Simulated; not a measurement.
# Geometry relaxation, with input and output: CH$_{5}$B

System: CH$_{5}$B.
Method: RKS PBE0/def2-SVPD.

It belongs to a series of runs on one base structure; here: start relaxed. Figures and captions count atoms from 1; the log counts them from 0 in places.

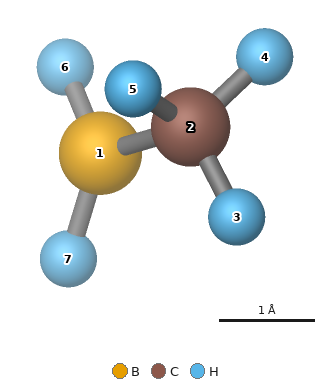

Fig. 1: The starting structure (ball-and-stick view, seen at a tilt; atoms are numbered from 1 in the order of the input). Bond lengths as drawn: B–C 1.60 Å, B–H 1.19 Å and C–H 1.11 Å.

## Key numbers

- outcome: converged
- total energy: −1790.4568 eV
- mean-field energy: −1790.4568 eV
- largest force (length of the vector) at the end: 0.007 eV/Å
- hardware: 1 thread of Arm Neoverse V1, 24 GiB of memory available, shared host
- wall time: 12 s
- peak memory: 0.12 GiB

## The input
```yaml
crystal:
  periodic: [false, false, false]
  atoms:
    - { symbol: B, position_ang: [0.0, 0.0, 0.0] }
    - { symbol: C, position_ang: [0.0, 0.0, 1.6] }
    - { symbol: H, position_ang: [-0.9996, -0.3092, 1.9705] }
    - { symbol: H, position_ang: [0.7676, -0.7111, 1.9705] }
    - { symbol: H, position_ang: [0.232, 1.0203, 1.9705] }
    - { symbol: H, position_ang: [1.0305, 0.0, -0.595] }
    - { symbol: H, position_ang: [-1.0305, 0.0, -0.595] }
basis:
  gaussian: { orbitals: def2-SVPD }
hamiltonian:
  xc: pbe0
relax:
  f_tol: 0.02
  max_steps: 40
```

Launch command:
```bash
dft run input.yaml --threads 1 --pin off --max-ram 2048MiB --backend cpu --events-out ev --progress --plain --runs-dir out
```

## The program's output
```
The last accepted step is kept in [file] (removed where the run ends without a failure and the disk answers)
Engine: dft, aarch64-unknown-linux-gnu
Functional definition: PBE0
  parameter a = 0.25
  parameter kappa = 0.804
  parameter beta = 0.06672455060314922
  exchange = (1 - a)*pbe_x(kappa = kappa, mu = beta*pi^2/3) + a*exact_x
  correlation = pbe_c(beta = beta)
648 factors; their error is unknown
mean field evaluation 1: about -1786.8836 eV, gradient 3.8e1 eV
mean field evaluation 2: about -1786.3105 eV, gradient 3.9e1 eV
mean field evaluation 4: about -1790.3934 eV, gradient 5.3e-1 eV
mean field evaluation 8: about -1790.3831 eV, gradient 1.1e-1 eV
mean field -1790.38309559 eV, -65.7953651977 hartree, gradient 4.7e-5 eV, S^2 0.000000; 0 other end points of the search recorded, 0 dependent functions left out
the calculation of the forces begins
reference -1790.38312117 eV, -65.7953661379 hartree; 8, 8 occupied and 72, 72 virtual orbitals, 648 factors
relax step   1: F+E_penalty+E_count = -1790.38309559 eV  Δ(F+E_penalty+E_count) = +0.000e0 eV  max|allowed force component| = 1.397e0 eV/Å  Δτ_max = 0.0000 Å  (22 SCF iters, accepted)
these checks for a lower state are left out or cut short: starts, cluster_reference, orbital_swaps, neighbouring_geometries, increment
648 factors; their error is unknown
mean field evaluation 16: about -1790.4500 eV, gradient 3.0e-2 eV
mean field -1790.43867049 eV, -65.7974075375 hartree, gradient 1.2e-5 eV, S^2 0.000000; 0 other end points of the search recorded, 0 dependent functions left out
the calculation of the forces begins
reference -1790.43869595 eV, -65.7974084731 hartree; 8, 8 occupied and 72, 72 virtual orbitals, 648 factors
relax step   2: F+E_penalty+E_count = -1790.43867049 eV  Δ(F+E_penalty+E_count) = -5.557e-2 eV  max|allowed force component| = 6.195e-1 eV/Å  Δτ_max = 0.0492 Å  (26 SCF iters, accepted)
these checks for a lower state are left out or cut short: starts, cluster_reference, orbital_swaps, neighbouring_geometries, increment
648 factors; their error is unknown
mean field -1790.45023195 eV, -65.7978324134 hartree, gradient 1.0e-5 eV, S^2 0.000000; 0 other end points of the search recorded, 0 dependent functions left out
the calculation of the forces begins
reference -1790.45025729 eV, -65.7978333445 hartree; 8, 8 occupied and 72, 72 virtual orbitals, 648 factors
relax step   3: F+E_penalty+E_count = -1790.45023195 eV  Δ(F+E_penalty+E_count) = -1.156e-2 eV  max|allowed force component| = 1.930e-1 eV/Å  Δτ_max = 0.0373 Å  (27 SCF iters, accepted)
these checks for a lower state are left out or cut short: starts, cluster_reference, orbital_swaps, neighbouring_geometries, increment
648 factors; their error is unknown
mean field evaluation 32: about -1790.4511 eV, gradient 2.2e-5 eV
mean field -1790.45105863 eV, -65.7978627932 hartree, gradient 9.4e-6 eV, S^2 0.000000; 0 other end points of the search recorded, 0 dependent functions left out
the calculation of the forces begins
reference -1790.45108397 eV, -65.7978637246 hartree; 8, 8 occupied and 72, 72 virtual orbitals, 648 factors
relax step   4: F+E_penalty+E_count = -1790.45105863 eV  Δ(F+E_penalty+E_count) = -8.267e-4 eV  max|allowed force component| = 2.303e-1 eV/Å  Δτ_max = 0.0274 Å  (27 SCF iters, accepted)
these checks for a lower state are left out or cut short: starts, cluster_reference, orbital_swaps, neighbouring_geometries, increment
648 factors; their error is unknown
mean field -1790.45589860 eV, -65.7980406590 hartree, gradient 1.2e-5 eV, S^2 0.000000; 0 other end points of the search recorded, 0 dependent functions left out
the calculation of the forces begins
reference -1790.45592396 eV, -65.7980415910 hartree; 8, 8 occupied and 72, 72 virtual orbitals, 648 factors
relax step   5: F+E_penalty+E_count = -1790.45589860 eV  Δ(F+E_penalty+E_count) = -4.840e-3 eV  max|allowed force component| = 5.429e-2 eV/Å  Δτ_max = 0.0753 Å  (25 SCF iters, accepted)
these checks for a lower state are left out or cut short: starts, cluster_reference, orbital_swaps, neighbouring_geometries, increment
648 factors; their error is unknown
mean field -1790.45661710 eV, -65.7980670632 hartree, gradient 1.1e-5 eV, S^2 0.000000; 0 other end points of the search recorded, 0 dependent functions left out
the calculation of the forces begins
reference -1790.45664248 eV, -65.7980679961 hartree; 8, 8 occupied and 72, 72 virtual orbitals, 648 factors
relax step   6: F+E_penalty+E_count = -1790.45661710 eV  Δ(F+E_penalty+E_count) = -7.185e-4 eV  max|allowed force component| = 6.715e-3 eV/Å  Δτ_max = 0.0369 Å  (26 SCF iters, accepted)
these checks for a lower state are left out or cut short: starts, cluster_reference, orbital_swaps, neighbouring_geometries, increment
648 factors; their error is unknown
mean field -1790.45673594 eV, -65.7980714307 hartree, gradient 1.0e-5 eV, S^2 0.000000; 0 other end points of the search recorded, 0 dependent functions left out
the calculation of the forces begins
reference -1790.45676135 eV, -65.7980723644 hartree; 8, 8 occupied and 72, 72 virtual orbitals, 648 factors
relax step   7: F+E_penalty+E_count = -1790.45673594 eV  Δ(F+E_penalty+E_count) = -1.188e-4 eV  max|allowed force component| = 2.413e-2 eV/Å  Δτ_max = 0.0330 Å  (27 SCF iters, accepted)
these checks for a lower state are left out or cut short: starts, cluster_reference, orbital_swaps, neighbouring_geometries, increment
648 factors; their error is unknown
mean field -1790.45677152 eV, -65.7980727382 hartree, gradient 1.1e-5 eV, S^2 0.000000; 0 other end points of the search recorded, 0 dependent functions left out
the calculation of the forces begins
reference -1790.45679692 eV, -65.7980736715 hartree; 8, 8 occupied and 72, 72 virtual orbitals, 648 factors
relax step   8: F+E_penalty+E_count = -1790.45677152 eV  Δ(F+E_penalty+E_count) = -3.558e-5 eV  max|allowed force component| = 6.710e-3 eV/Å  Δτ_max = 0.0077 Å  (27 SCF iters, accepted)
648 factors; their error is unknown
mean field evaluation 64: about -1790.4677 eV, gradient 1.1e-1 eV
```

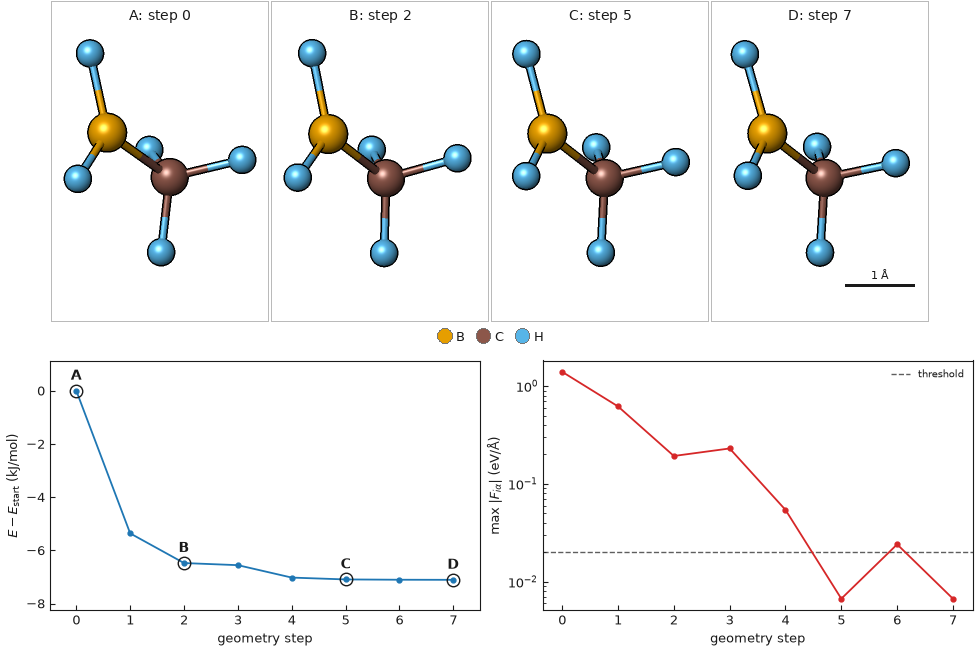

Fig. 2: Frames of the relaxation (ball-and-stick view, seen at a tilt) above the curves, on which the letters mark them (the first geometry is step 0 here and step 1 in the log).

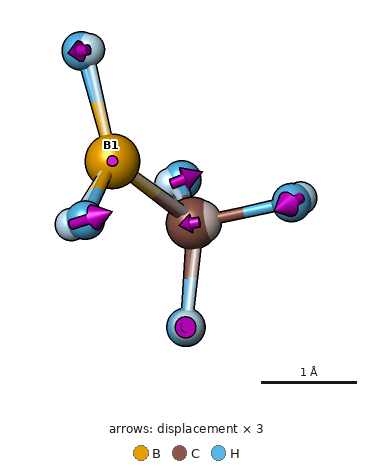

Fig. 3: Start (faint) and end (solid) with the displacements as pink arrows, magnified 3 times (ball-and-stick view, seen at a tilt). The two geometries are laid on each other by the best rigid fit. The atom that moves furthest after the best rigid fit is H7 (0.18 Å). By element the largest moves are H 0.18 Å, C 0.08 Å, B 0.03 Å. Distances before and after: B1–C2 1.600 → 1.552 Å, B1–H6 1.190 → 1.209 Å, C2–H3 1.110 → 1.099 Å. Among the angles that change: B1–C2–H5 109.5° → 102.7°, B1–C2–H3 109.5° → 115.5°, H3–C2–H5 109.4° → 105.7°. The energy falls by 7.11 kJ/mol in 7 geometry steps. The largest force component goes from 1.4 to 0.0067 eV/Å. (Atoms are counted from 1 in the order of the input.)

```
mean field -1790.45677152 eV, -65.7980727382 hartree, gradient 1.1e-5 eV, S^2 0.000000; 1 other end points of the search recorded, 0 dependent functions left out
the calculation of the forces begins
reference -1790.45679692 eV, -65.7980736715 hartree; 8, 8 occupied and 72, 72 virtual orbitals, 648 factors
Total energy: -1790.45679692 eV, -65.7980736715 hartree
Atom 0 at    -0.000116    -0.015853     0.022867 Å, force    -0.001770    -0.000536    -0.001001 eV/Å
Atom 1 at    -0.011509    -0.071512     1.573857 Å, force     0.002617     0.004130     0.004555 eV/Å
Atom 2 at    -0.964853    -0.374466     2.028732 Å, force     0.001587     0.000817    -0.001795 eV/Å
Atom 3 at     0.825880    -0.615967     2.032198 Å, force    -0.001994     0.002201    -0.001089 eV/Å
Atom 4 at     0.132094     0.993725     1.858228 Å, force    -0.000975    -0.006710    -0.000901 eV/Å
Atom 5 at     1.036829    -0.092913    -0.594261 Å, force    -0.000278    -0.000156     0.000335 eV/Å
Atom 6 at    -1.018326     0.176987    -0.600120 Å, force     0.000812     0.000254    -0.000104 eV/Å
Dipole moment:     0.002192     0.017614     0.149974 e Å
```

## Trajectory as extended XYZ (Å, eV, eV/Å), 8 frames, from step=1 to step=8
```
7
Properties=species:S:1:pos:R:3:forces:R:3 step=1 energy=-1790.38310
B     0.0000    0.0000    0.0000    0.0666   0.0951   1.3974
C     0.0000    0.0000    1.6000   -0.3935  -0.4845  -1.0277
H    -0.9996   -0.3092    1.9705    0.3798   0.2332   0.1459
H     0.7676   -0.7111    1.9705   -0.1129   0.3771   0.0801
H     0.2320    1.0203    1.9705    0.0322  -0.2580  -0.0010
H     1.0305    0.0000   -0.5950    0.3629   0.0182  -0.2839
H    -1.0305    0.0000   -0.5950   -0.3350   0.0189  -0.3108
7
Properties=species:S:1:pos:R:3:forces:R:3 step=2 energy=-1790.43867
B    -0.0027   -0.0079    0.0073   -0.0448   0.1007   0.6195
C    -0.0159   -0.0228    1.5837   -0.1813  -0.3613  -0.4425
H    -0.9922   -0.3011    2.0185    0.1742   0.1001  -0.0233
H     0.7667   -0.6918    1.9840   -0.0279   0.1467   0.0313
H     0.2334    0.9930    1.9405    0.0513   0.0231  -0.0158
H     1.0405    0.0150   -0.5928    0.1054  -0.0053  -0.0625
H    -1.0298    0.0156   -0.6196   -0.0770  -0.0041  -0.1067
7
Properties=species:S:1:pos:R:3:forces:R:3 step=3 energy=-1790.45023
B    -0.0122    0.0030    0.0241    0.0349  -0.1603  -0.1930
C    -0.0231   -0.0440    1.5710   -0.0463  -0.0592   0.1834
H    -0.9878   -0.2983    2.0303    0.0107   0.0115   0.0207
H     0.7731   -0.6809    1.9897   -0.0138   0.0228  -0.0221
H     0.2385    0.9786    1.9065    0.0035   0.0539  -0.0054
H     1.0417    0.0191   -0.5701   -0.0087   0.0603  -0.0100
H    -1.0301    0.0225   -0.6299    0.0197   0.0711   0.0264
7
Properties=species:S:1:pos:R:3:forces:R:3 step=4 energy=-1790.45106
B    -0.0119   -0.0245    0.0232    0.0115   0.2303  -0.1673
C    -0.0263   -0.0548    1.5720    0.0309  -0.0850   0.1369
H    -0.9871   -0.2981    2.0428   -0.0211  -0.0157   0.0116
H     0.7750   -0.6761    2.0016   -0.0067  -0.0092   0.0077
H     0.2358    0.9768    1.8850   -0.0153   0.0183  -0.0528
H     1.0427    0.0328   -0.5708   -0.0328  -0.0776   0.0225
H    -1.0282    0.0438   -0.6322    0.0333  -0.0612   0.0415
7
Properties=species:S:1:pos:R:3:forces:R:3 step=5 energy=-1790.45590
B    -0.0051   -0.0141    0.0228   -0.0012  -0.0069  -0.0105
C    -0.0181   -0.0676    1.5750   -0.0042  -0.0050  -0.0543
H    -0.9761   -0.3400    2.0364   -0.0138  -0.0136   0.0099
H     0.8042   -0.6445    2.0204    0.0173  -0.0115   0.0150
H     0.1784    0.9861    1.8641    0.0016   0.0343   0.0109
H     1.0423   -0.0367   -0.5832   -0.0189  -0.0044   0.0129
H    -1.0255    0.1168   -0.6141    0.0192   0.0072   0.0161
7
Properties=species:S:1:pos:R:3:forces:R:3 step=6 energy=-1790.45662
B    -0.0023   -0.0153    0.0227    0.0009   0.0001   0.0038
C    -0.0142   -0.0700    1.5738    0.0001  -0.0018  -0.0043
H    -0.9695   -0.3605    2.0316   -0.0054  -0.0037   0.0029
H     0.8170   -0.6277    2.0274    0.0062  -0.0023   0.0034
H     0.1513    0.9909    1.8604   -0.0019   0.0067  -0.0002
H     1.0392   -0.0698   -0.5890    0.0012  -0.0028  -0.0036
H    -1.0216    0.1524   -0.6054   -0.0010   0.0038  -0.0019
7
Properties=species:S:1:pos:R:3:forces:R:3 step=7 energy=-1790.45674
B     0.0003   -0.0160    0.0228   -0.0012  -0.0060  -0.0008
C    -0.0109   -0.0732    1.5738    0.0059   0.0241   0.0061
H    -0.9638   -0.3782    2.0285    0.0056   0.0002  -0.0026
H     0.8288   -0.6125    2.0344   -0.0097   0.0024  -0.0065
H     0.1269    0.9942    1.8555   -0.0031  -0.0212  -0.0016
H     1.0367   -0.0988   -0.5950   -0.0085   0.0024   0.0011
H    -1.0180    0.1845   -0.5986    0.0110  -0.0020   0.0043
7
Properties=species:S:1:pos:R:3:forces:R:3 step=8 energy=-1790.45677
B    -0.0001   -0.0159    0.0229   -0.0018  -0.0005  -0.0010
C    -0.0115   -0.0715    1.5739    0.0026   0.0041   0.0046
H    -0.9649   -0.3745    2.0287    0.0016   0.0008  -0.0018
H     0.8259   -0.6160    2.0322   -0.0020   0.0022  -0.0011
H     0.1321    0.9937    1.8582   -0.0010  -0.0067  -0.0009
H     1.0368   -0.0929   -0.5943   -0.0003  -0.0002   0.0003
H    -1.0183    0.1770   -0.6001    0.0008   0.0003  -0.0001
```
